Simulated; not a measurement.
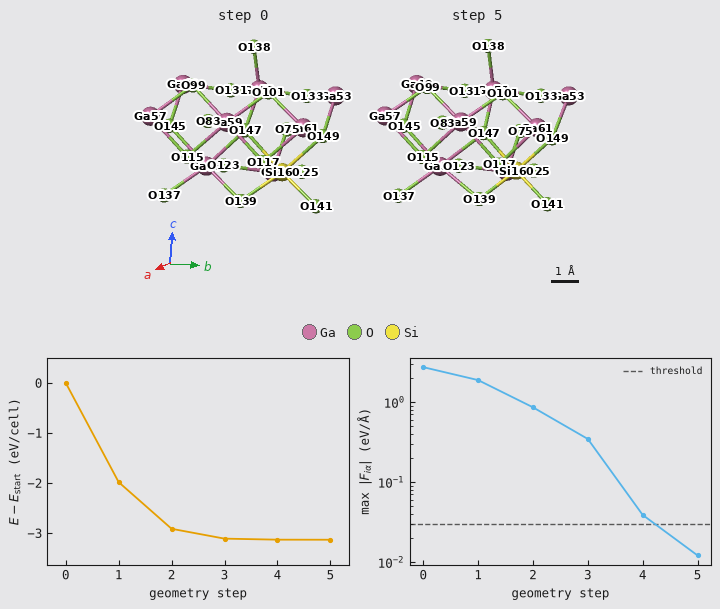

First and last geometry of a relaxation of a defect cell of composition Ga63O96Si, with the history of the run. Style: ball-and-stick. Shown: the atoms within 4.2 Å of the atom that moves most (axes of the cell of the calculation (origin shifted)), slightly off an axis.

These are results of DFT, PBEsol, PAW, plane waves, not measurements. (plane-wave cutoff 420 eV; k-point mesh 1 × 1 × 1; mesh shifted by (0.25, 0.25, 0.25); collinear spin; atoms relaxed in a fixed cell; force threshold 0.03 eV/Å; at most 80 steps)

### Did the run converge, and what did it change?

It converged. Over 5 geometry steps the energy falls by 3.133 eV per cell of the calculation. The largest force component goes from 2.7 to 0.012 eV/Å. The largest moves, 0.21 Å, are those of O147 and O149. O147 goes along [−1 3 −2]. Largest moves by element: O 0.21 Å, Si 0.08 Å, Ga 0.07 Å. The cell stays as it was. Near-neighbour distances that change, for instance: O149–Si160 2.146 → 1.892 Å, O147–Si160 2.117 → 1.892 Å, O117–Si160 2.051 → 1.855 Å, O139–Si160 1.916 → 1.787 Å. Among the angles between lasting bonds that change: O139–Ga36–O147 82.4° → 72.2°, O117–Ga59–O147 81.5° → 72.7°, Ga51–O147–Si160 119.6° → 127.5°. The program noted that the starting moments weren't kept. The run may lie on a higher electronic state than the lowest, so the end point isn't shown to be the ground-state structure.

```tsv
step	E − E(0), meV/atom	largest force component, eV/Å
0	0.00	2.7252
1	-12.40	1.8778
2	-18.22	0.8583
3	-19.45	0.3451
4	-19.58	0.0388
5	-19.58	0.0121
```

Cost: the PBEsol relaxation behind this (160 atoms in its input) needed 32 s (wall time) on one NVIDIA GB300 GPU, with 8 threads of Arm Neoverse V2. Launch command: `dft run in.yaml --threads 8 --pin off --max-ram 118750MiB --runs-dir r --events-out ev --progress --plain --backend cuda --devices 0,`. The host was shared with other jobs. The program was a development build.
